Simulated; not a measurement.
# C2H6Se: ladder of methods at one geometry, by script

How do the methods compare on C2H6Se, in result and in cost? Wanted for C2H6Se: a ladder of methods at one geometry. SMILES: CC[SeH].

All numbers are computed with the Python package of the program. The levels of theory stand in the script.

### 1 Starting point

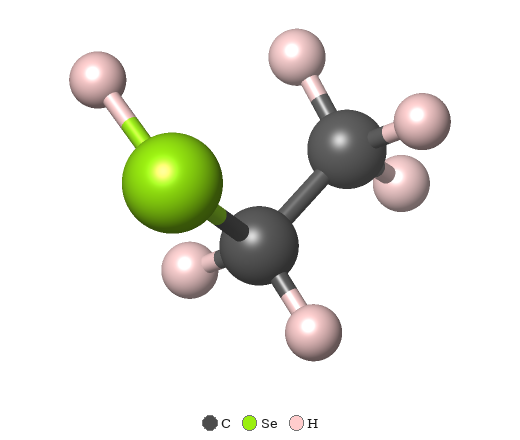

The starting structure, viewed from a chosen angle; carbon dark grey, selenium green, hydrogen pink.

No structure file is read: the coordinates are typed or built in the script.

### 2 Script

Contents of methods_c2h6se.py:

```python
"""C2H6Se at several levels of theory."""

from pathlib import Path

import dft as az
import numpy as np

params = {
    "basis": "def2-SVP",
}

GEOMETRY = """
C    -0.41720    0.57140   -0.55790
C     0.23060   -0.67160   -0.15490
Se    1.44910   -0.32200    1.28850
H    -1.08910    0.41740   -1.41130
H     0.28390    1.35920   -0.92180
H    -1.04460    1.04570    0.28160
H     0.82230   -1.08060   -1.01410
H    -0.47860   -1.39870    0.17130
H     0.33210    0.03300    2.30150
"""

geometry = az.Crystal.molecule()
for line in GEOMETRY.strip().splitlines():
    symbol, *xyz = line.split()
    geometry = geometry.atom(symbol, [float(v) for v in xyz])

model = geometry.calculation().basis(gaussian=params["basis"])

print("functional    E (Ha)        dipole (D)   HOMO (eV)  LUMO (eV)")
for name in ["pbe0", "hf", "r2scan", "lda", "lc_wpbe", "pbe"]:
    r = model.functional(name).forces().orbitals().run(threads=1, pin="off", runs_dir="runs").report
    lines = Path(r["orbitals_path"]).read_text().splitlines()
    field_of = lambda key: [line.split("=")[1].strip() for line in lines if line.startswith(key)]
    orbitals = [(27.211386 * float(e), s, float(n)) for e, s, n in zip(field_of("Ene="), field_of("Spin="), field_of("Occup="))]
    homo = max(e for e, _, n in orbitals if n > 0.5)
    lumo = min(e for e, _, n in orbitals if n < 0.5)
    dipole = 4.803205 * np.linalg.norm(r["charge_distribution"]["dipole_moment_e_ang"])
    print(f"{name:10s} {r['free_energy_ev'] / 27.211386246:14.6f} {dipole:9.3f} {homo:11.3f} {lumo:10.3f}")
```

### 3 The input behind the calls

The package turns the script's settings into the engine's input (first run):

```yaml
crystal:
  periodic: [false, false, false]
  atoms:
    - { symbol: C, position_ang: [-0.4172, 0.5714, -0.5579] }
    - { symbol: C, position_ang: [0.2306, -0.6716, -0.1549] }
    - { symbol: Se, position_ang: [1.4491, -0.322, 1.2885] }
    - { symbol: H, position_ang: [-1.0891, 0.4174, -1.4113] }
    - { symbol: H, position_ang: [0.2839, 1.3592, -0.9218] }
    - { symbol: H, position_ang: [-1.0446, 1.0457, 0.2816] }
    - { symbol: H, position_ang: [0.8223, -1.0806, -1.0141] }
    - { symbol: H, position_ang: [-0.4786, -1.3987, 0.1713] }
    - { symbol: H, position_ang: [0.3321, 0.033, 2.3015] }
basis:
  gaussian:
    orbitals: def2-SVP
hamiltonian:
  xc: pbe0
output:
  orbitals: {}
  forces: true
```

### 4 The run

Run with:

```bash
$ python methods_c2h6se.py
```

The log of the run:

```text
functional    E (Ha)        dipole (D)   HOMO (eV)  LUMO (eV)
pbe0         -2480.628138     1.516      -6.279      0.199
hf           -2478.701838     1.621      -9.008      3.576
r2scan       -2480.951441     1.563      -5.357     -0.465
lda          -2476.812060     1.493      -5.130     -0.845
lc_wpbe      -2480.638716     1.540      -9.012      2.516
pbe          -2480.531223     1.431      -5.047     -0.702
```

It took 15 s on 1 thread of Arm Neoverse V2, shared host; peak memory 0.24 GiB.

### 5 What changed from run to run

The engine's inputs for some of the other runs:

Run 4, against run 1:

```diff
@@ -17 +17 @@
-  xc: pbe0
+  xc: lda
```

Run 5, against run 1:

```diff
@@ -17 +17 @@
-  xc: pbe0
+  xc: lc_wpbe
```

Run 6, against run 1:

```diff
@@ -17 +17 @@
-  xc: pbe0
+  xc: pbe
```

### 6 The engine's runs

From the records of these 6 runs:

| run | functional | energy (eV) | SCF cycles | CPU time (s) |
| --- | --- | --- | --- | --- |
| 1 | pbe0 | -67501.3304 | 16 | 2.8 |
| 2 | hf | -67448.9131 | 11 | 1.2 |
| 3 | r2scan | -67510.1279 | 18 | 4.2 |
| 4 | lda | -67397.4896 | 19 | 1.3 |
| 5 | lc_wpbe | -67501.6182 | 16 | 2.7 |
| 6 | pbe | -67498.6932 | 18 | 2 |

Totals under unlike functionals or potentials can't be compared directly.

The fields below are those of run 1.

### 7 The molecule's orbitals and density

Orbitals, density, ELF and potential are computed afterwards from the orbital file.

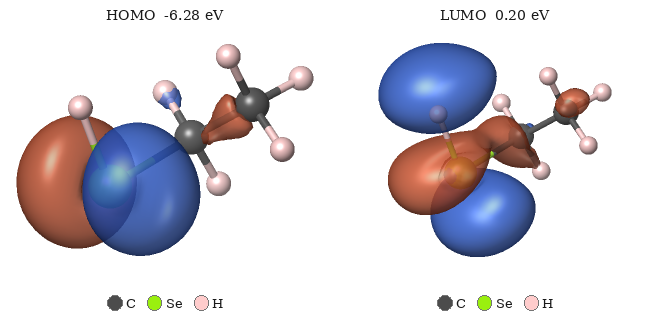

PBE0/def2-SVP orbitals near the gap, drawn at the value that encloses 70 % of each; the two colours are the two signs.

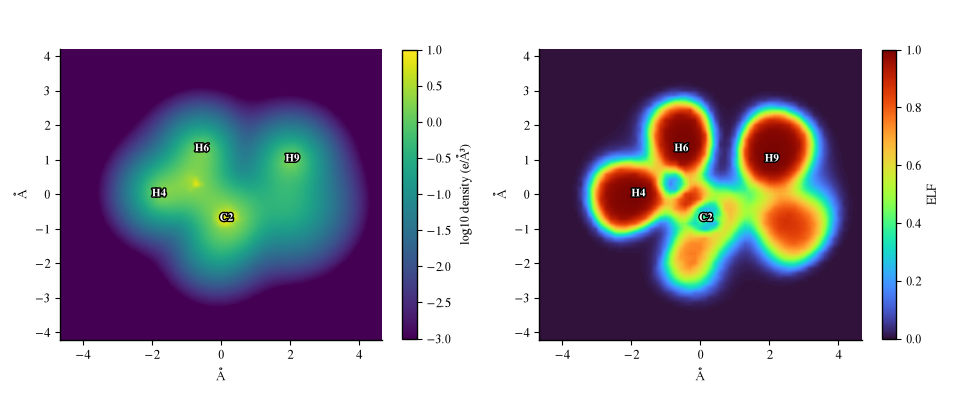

Density (left) and ELF (right) in a plane through or near 4 of the atoms.

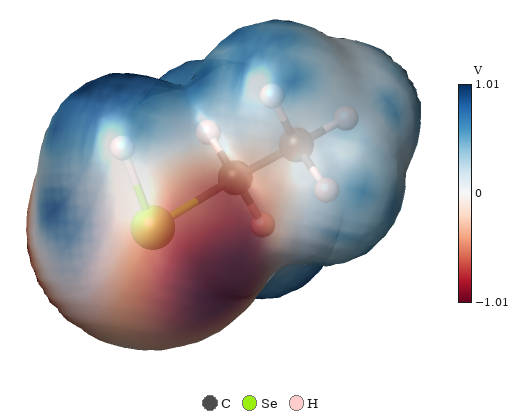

Electrostatic potential on the surface of density 0.002 e/bohr³; red is low, blue high. It runs from -1.01 V near Se3 to 0.94 V near H9.

### 8 What came out

| quantity | value |
| --- | --- |
| runs compared | 6 |
| HOMO-LUMO gap of the mean field (PBE0/def2-SVP) | 6.48 eV |

What this shows: All 6 runs converged (11 to 19 cycles). Caveats:
- The geometry is a force-field or estimated start, not a minimum of this method, and the basis set is short of its limit. A lower total doesn't mark the better method: functionals have no common bound, and MP2 and coupled cluster aren't variational.
- Levels such as HOMO and LUMO are orbital energies: with these approximate functionals they aren't the ionisation energy and electron affinity, and their gap isn't the fundamental gap.
